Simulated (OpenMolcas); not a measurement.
# BGeH4 (SMILES [BH2][GeH2]), step by step

Wanted: a series of 18 runs (UHF/STO-3G, CASSCF(7,7)/STO-3G, CASPT2(7,7)/STO-3G, MC-PDFT[ftrevPBE](7,7)/STO-3G, SC-NEVPT2(7,7)/STO-3G, MC-PDFT[trevPBE](6,7)/STO-3G, RASSCF(7,11)/STO-3G, MC-PDFT[tLSDA](7,7)/STO-3G, and more) of BGeH4. 

Program for the calculation: OpenMolcas 26.06.

### 1 The molecule

The species is BGeH4 (6 atoms), meant as a doublet with charge 0. SMILES: `[BH2][GeH2]`. Geometry: a GFN2-xTB relaxation, a rough one for these elements and not checked as a minimum.

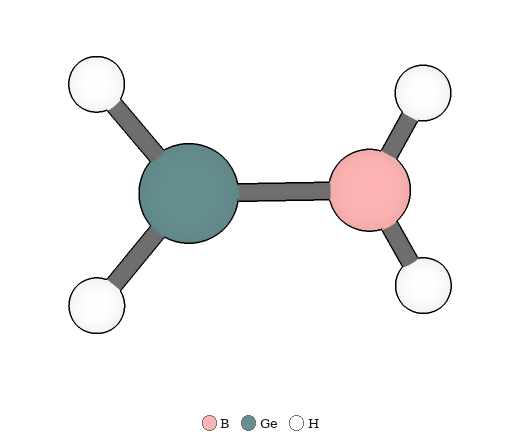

Viewed from a chosen angle; boron pink, germanium teal, hydrogen white.

### 2 The energy at UHF/STO-3G (RICD fitting, scramble 0.25) (run 1)

mol.xyz

```xyz
6

B     -0.012800    -1.089570     0.124830
Ge     0.012730     0.820130    -0.090400
H     -0.774610    -1.570630     0.870550
H      0.740510    -1.741390    -0.487720
H      0.891660     1.692480    -0.985930
H     -0.857490     1.888970     0.568670
```

step1.input

```
* BGeH4 Hartree-Fock

&GATEWAY
 COORD=mol.xyz
 BASIS=STO-3G
 GROUP=NoSym
 RICD

&SEWARD

&SCF
 UHF
 SPIN=2
 SCRAMBLE=0.25
 PRORBITALS=1 1
```

The run is started by

```sh
$ export MOLCAS_MEM=1860
$ pymolcas step1.input > step1.log
```

Output:

```text
--- Start Module: gateway ---
[...]
--- Stop Module: gateway /rc=_RC_ALL_IS_WELL_ ---
--- Start Module: seward ---
[...]
      Basis functions           27
--- Stop Module: seward /rc=_RC_ALL_IS_WELL_ ---
--- Start Module: scf ---
[...]
       Convergence after  13 Iterations
[...]
::    Total SCF energy                              -2078.3875604573
[...]
      Total spin, S                                     0.5051606972
[...]
      Total electronic charge=   41.000000
      Total            charge=   -0.000000
[...]
      Dipole Moment (debye):
      Origin of the operator (angstrom)=    0.0090    0.5497   -0.0601
                   X=  6.4166E-03               Y=  4.0014E-01               Z= -4.6069E-02           Total=  4.0284E-01
      Quadrupole Moment (debye*angstrom):
[...]
--- Stop Module: scf /rc=_RC_ALL_IS_WELL_ ---
[...]
```

Run time: 2.2 s. Hardware: 1 thread of AMD EPYC 7B13 (Zen 3), shared host; peak memory 0.076 GiB.

### 3 A single-point energy at CASSCF(7,7)/STO-3G (RICD fitting) (run 2)

mol.xyz is that of step 2.

step2.inp

```
* BGeH4 CASSCF
>>> EXPORT MOLCAS_PRINT=2

&GATEWAY
 Coord = mol.xyz
 Basis = STO-3G
 Group = NoSym
 RICD

&SEWARD

&RASSCF
 FileOrb = $CurrDir/step1.UnaOrb
 Spin = 2
 Nactel = 7 0 0
 Inactive = 17
 Ras2 = 7
 OrbListing = Nothing
```

The run is started by

```sh
$ export MOLCAS_MEM=1860
$ pymolcas step2.inp > step2.log
```

Output:

```text
--- Start Module: gateway ---
[...]
--- Stop Module: gateway /rc=_RC_ALL_IS_WELL_ ---
--- Start Module: seward ---
[...]
      Basis functions           27
--- Stop Module: seward /rc=_RC_ALL_IS_WELL_ ---
--- Start Module: rasscf ---
[...]
      Number of active orbitals                  7
[...]
      Spin quantum number                      0.5
[...]
      Active orbitals                            7
[...]
      Number of CSFs                           784
[...]
      Number of root(s) required                 1
[...]
      Convergence after 14 iterations
[...]
      printout of CI-coefficients larger than  0.05 for root  1
      energy=   -2078.431474
      conf/sym  1111111     Coeff  Weight
             1  222u000   0.97968 0.95977
           107  202u200   0.06623 0.00439
           110  202u020   0.07068 0.00500
           118  ud2uud0   0.08628 0.00744
           125  022u200   0.05504 0.00303
      Natural orbitals and occupation numbers for root  1
      sym 1:   1.975284   1.966041   1.984717   0.999998   0.035815   0.026427   0.011717
      ************************************************************************************************************************
      *                                                    Final results                                                     *
[...]
::    RASSCF root number  1 Total energy:  -2078.43147360
[...]
      Total electronic charge=   41.000000
      Total            charge=   -0.000000
[...]
      Dipole Moment (debye):
      Origin of the operator (angstrom)=    0.0090    0.5497   -0.0601
                   X=  6.8788E-03               Y=  4.1783E-01               Z= -4.7584E-02           Total=  4.2058E-01
      Quadrupole Moment (debye*angstrom):
[...]
--- Stop Module: rasscf /rc=_RC_ALL_IS_WELL_ ---
[...]
```

It took 2.6 s on 1 thread of AMD EPYC 7B13 (Zen 3), shared host; peak memory 0.078 GiB.

Runs 3 to 8 aren't shown in full; the table further down has their settings and results.

### 4 A single-point energy at RASSCF(7,11)/STO-3G (RICD fitting) (run 9)

mol.xyz is that of step 3.

step9.inp

```
&GATEWAY
 COORD
 mol.xyz
 BASIS
 STO-3G
 GROUP
 NoSym
 RICD

&SEWARD

&RASSCF
 FILEORB
 $CurrDir/step2.RasOrb
 SPIN
 2
 NACTEL
 7 2 2
 INACTIVE
 17
 RAS1
 3
 RAS2
 1
 RAS3
 7
 ORBLISTING
 Nothing
```

The run is started by

```sh
$ export MOLCAS_MEM=1860
$ pymolcas step9.inp > step9.log
```

Output:

```text
--- Start Module: gateway ---

                                              &GATEWAY

                       available to each process: 1.9 GB of memory, 1 thread

++    Symmetry information:
      ---------------------

                    Character Table for C1

                             E
                    a        1  x, y, xy, Rz, z, xz, Ry, yz, Rx, I
--

++    Basis set information:
      ----------------------

      Basis set label: B.STO-3G.........

[... 121 lines left out ...]
 ****************** ERROR *******************
[... 1 line left out ...]
 ###    ERROR: Erroneous nr of orbitals.                                     ###
[... 16 lines left out ...]
--- Stop Module: rasscf /rc=_RC_INPUT_ERROR_ ---
[... 1 line left out ...]
.####################.
.# User input error #.
.####################.

    Timing: Wall=1.18 User=0.92 System=0.24
```

Wall time 1.4 s (1 thread of AMD EPYC 7B13 (Zen 3), shared host); peak memory 0.078 GiB.

The program broke off before the end.

Runs 10 to 17 aren't shown in full; the table further down has their settings and results.

### 5 The energy at CASPT2(7,7)/STO-3G (RICD fitting, ipea shift 0.25 Eh, pt2 variant SS, real shift 0.3 Eh) (run 18)

mol.xyz is that of step 4.

step18.input

```
* BGeH4 CASPT2
&GATEWAY
Coord
mol.xyz
Basis
STO-3G
Group
NoSym
RICD
&SEWARD
&RASSCF
FileOrb
$CurrDir/step2.RasOrb
Spin
2
Nactel
7 0 0
Inactive
17
Ras2
7
OrbListing
Nothing
&CASPT2
Shift
0.3
Properties
```

The run is started by

```sh
$ export MOLCAS_MEM=1860
$ pymolcas step18.input > step18.log
```

Output:

```text
--- Start Module: gateway ---
[...]
--- Stop Module: gateway /rc=_RC_ALL_IS_WELL_ ---
[...]
      Basis functions           27
[...]
--- Start Module: rasscf ---
[...]
      Number of active orbitals                  7
[...]
      Spin quantum number                      0.5
[...]
      Active orbitals                            7
[...]
      Number of CSFs                           784
[...]
      Number of root(s) required                 1
[...]
      Convergence after  5 iterations
[...]
      printout of CI-coefficients larger than  0.05 for root  1
      energy=   -2078.431474
      conf/sym  1111111     Coeff  Weight
             1  222u000  -0.97968 0.95977
           107  202u200  -0.06623 0.00439
           110  202u020  -0.07068 0.00500
           118  ud2uud0  -0.08628 0.00744
           125  022u200  -0.05504 0.00303
      Natural orbitals and occupation numbers for root  1
      sym 1:   1.975285   1.966041   1.984718   0.999998   0.035815   0.026427   0.011716
      ************************************************************************************************************************
      *                                                    Final results                                                     *
[...]
::    RASSCF root number  1 Total energy:  -2078.43147360
[...]
      E2 (Variational):          -0.0256308815
      Total energy:           -2078.4571044848
[...]
      Reference weight:           0.99036
[...]
      Total electronic charge=   41.000000
      Total            charge=   -0.000000
[...]
      Dipole Moment (debye):
      Origin of the operator (angstrom)=    0.0090    0.5497   -0.0601
                   X=  7.7047E-03               Y=  4.8297E-01               Z= -5.4950E-02           Total=  4.8615E-01
      Quadrupole Moment (debye*angstrom):
[...]
::    CASPT2 Root  1     Total energy:  -2078.45710448
[...]
```

Wall time 2.9 s (1 thread of AMD EPYC 7B13 (Zen 3), shared host); peak memory 0.078 GiB.

### 6 The series

```csv
run,level,starting guess,task,integration grid,partner,energy (Eh),dipole moment (D) of the reference,wall time
1,"UHF/STO-3G (RICD fitting, scramble 0.25)",–,energy,–,base,-2078.387560,0.40,2.2 s
2,"CASSCF(7,7)/STO-3G (RICD fitting)",orbitals of step 1,energy,–,base,-2078.431474,0.42,2.6 s
3,"CASPT2(7,7)/STO-3G (RICD fitting, PCM tetrahydrofuran, ipea shift 0.25 Eh, pt2 variant SS)",orbitals of step 2,energy,–,base,-2078.457468,0.41,4.2 s
4,"MC-PDFT[ftrevPBE](7,7)/STO-3G (RICD fitting)",orbitals of step 2,energy,–,base,-2079.978983,0.42,2.8 s
5,"SC-NEVPT2(7,7)/STO-3G (RICD fitting, pt2 variant SC-NEVPT2)",orbitals of step 2,energy,–,base,-2078.458412,0.42,2.9 s
6,"CASSCF(7,7)/STO-3G (RICD fitting, root 1, time step au 20)",orbitals of step 2,md,–,base,-2078.437604,–,20 s
7,"MC-PDFT[trevPBE](6,7)/STO-3G (RICD fitting)",orbitals of step 2,energy,UltraFine,cation,-2079.448147,–,3.9 s
8,"CASSCF(7,7)/STO-3G (RICD fitting, root 1)",orbitals of step 2,gradient,–,base,-2078.431474,0.42,2.5 s
9,"RASSCF(7,11)/STO-3G (RICD fitting)",orbitals of step 2,energy,–,base,refused,–,1.4 s
10,"MC-PDFT[ftrevPBE](7,7)/STO-3G (RICD fitting)",orbitals of step 2,energy,UltraFine,base,-2079.979035,0.42,3.9 s
11,"MC-PDFT[tLSDA](7,7)/STO-3G (RICD fitting)",orbitals of step 2,energy,UltraFine,B1–H3 2.34 Å,-2076.819550,1.85,3.9 s
12,"CASPT2(7,7)/STO-3G (RICD fitting, ipea shift 0.25 Eh, pt2 variant SS, sigma1 shift 0.2)",orbitals of step 2,energy,–,base,-2078.457575,0.42,2.6 s
13,"CASPT2(7,7)/STO-3G (RICD fitting, ipea shift 0.25 Eh, pt2 variant SS, sigma1 shift 0.2)",orbitals of step 2,energy,–,base,-2078.457575,0.42,2.7 s
14,"CASSCF(7,7)/STO-3G (RICD fitting)",orbitals of step 2,energy,–,base,-2078.431474,0.42,2.2 s
15,"CASSCF(7,7)/STO-3G (RICD fitting)",orbitals of step 2,optimise,–,base,-2078.439741,0.81,18 s
16,"CASPT2(7,7)/STO-3G (RICD fitting, fock type G1, ipea shift 0.25 Eh, pt2 variant SS, real shift 0.3 Eh)",orbitals of step 2,energy,–,base,-2078.456994,0.42,2.7 s
17,"CASPT2[IPEA 0](7,7)/STO-3G (RICD fitting, ipea shift 0 Eh, pt2 variant SS, root 1)",orbitals of step 2,gradient,–,base,-2078.458288,0.42,4.2 s
18,"CASPT2(7,7)/STO-3G (RICD fitting, ipea shift 0.25 Eh, pt2 variant SS, real shift 0.3 Eh)",orbitals of step 2,energy,–,base,-2078.457104,0.42,2.9 s
```

### 7 Summary of results

| quantity | value |
| --- | --- |
| run 18, CASPT2(7,7)/STO-3G: total energy | -2078.45710 Eh |
| run 18, CASPT2(7,7)/STO-3G: dipole moment (CASSCF density) | 0.42 D |

What this shows: Below the UHF energy at the same shape and in the same basis (STO-3G): CASSCF(7,7) -43.9 mEh; SC-NEVPT2(7,7) -70.9 mEh; CASPT2(7,7) -69.5 mEh; CASPT2[IPEA 0](7,7) -70.7 mEh. Active-space methods hold only the correlation inside their space unless a perturbation or CI step follows. Over runs 1, 2, 8, 14 the dipole moment (its size) runs from 0.40 D (UHF/STO-3G) to 0.42 D (CASSCF(7,7)/STO-3G). In runs 1, 2, 3, 4, 5, 6, 7, 8 and more the basis is minimal, so the values are rough. All runs together took 87 s, the longest 20 s. 1 of the 18 runs did not end normally.
